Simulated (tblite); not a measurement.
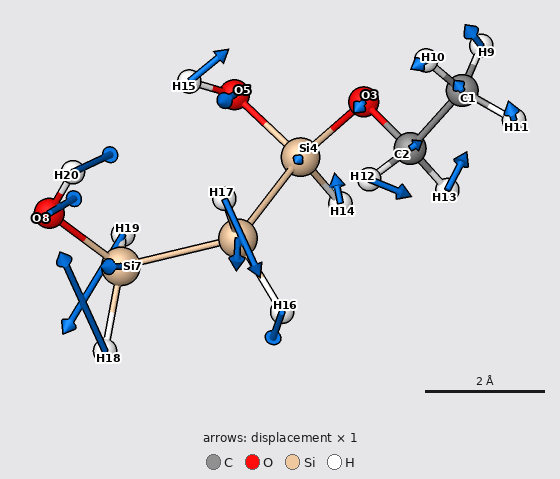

A relaxation of C₂H₁₂O₃Si₃. The starting structure is drawn; blue arrows show the displacements, at their true length. The two geometries are superimposed by the best rigid fit.

The picture is a ball-and-stick view, seen from a free direction.

Theory: GFN2-xTB geometry optimisation, gas phase in tblite 0.8.0. 

Question: Which element moves most?

Answer: Hydrogen: up to 2.56 Å, against 1.50 Å for oxygen.

Question: What happened in the run?

Answer: Over 266 geometry steps the energy falls by 1.254 eV. The atom that moves furthest after the best rigid fit is an H atom (2.56 Å). Largest moves by element: H 2.56 Å, O 1.50 Å, Si 0.63 Å, C 0.30 Å. Among the contacts that change: O–Si 1.731 → 1.628 Å, Si–Si 2.231 → 2.308 Å, O–Si 1.716 → 1.641 Å, O–Si 1.692 → 1.630 Å. Among the angles between lasting bonds that change: C–O–Si 112.0° → 126.9°, Si–Si–H 109.7° → 120.3°, H–Si–H 111.3° → 101.4°. Among other motions, groups turn about O–Si by about 125°, Si–Si by about 115°, O–Si by about 40°.

The GFN2-xTB geometry optimisation behind this (20 atoms in its input) needed 4.6 s of wall time on one thread of Arm Neoverse N1, with a peak memory of 0.19 GiB. The host was shared with other jobs.
